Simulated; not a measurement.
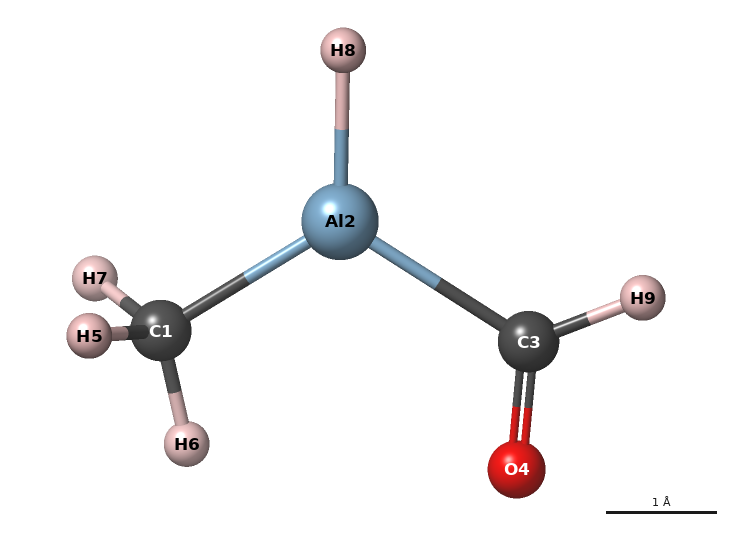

Computed geometry: PBE-D4/def2-SVP optimisation. No frequency run is at hand to confirm it as a minimum.

How are the neighbours of atom 3 arranged?

C3 has 3 neighbours (Al2 at 2.05, O4 at 1.23, H9 at 1.14 Å); the arrangement is trigonal planar.

What is the geometry at C1?

C1 has 4 neighbours (Al2 at 1.96, H5 at 1.11, H6 at 1.11, H7 at 1.11 Å); the arrangement is tetrahedral.

Describe the coordination of atom 2.

Al2 has 3 neighbours (C1 at 1.96, C3 at 2.05, H8 at 1.61 Å); the arrangement is trigonal planar.

What is the dihedral angle C1–Al2–C3–O4?

4° in size, that is syn (eclipsed).

The run behind this (9 atoms in its input) needed 19 s on 2 threads of Arm Neoverse V1. The host was shared, so the time is rough. The program was a development build.
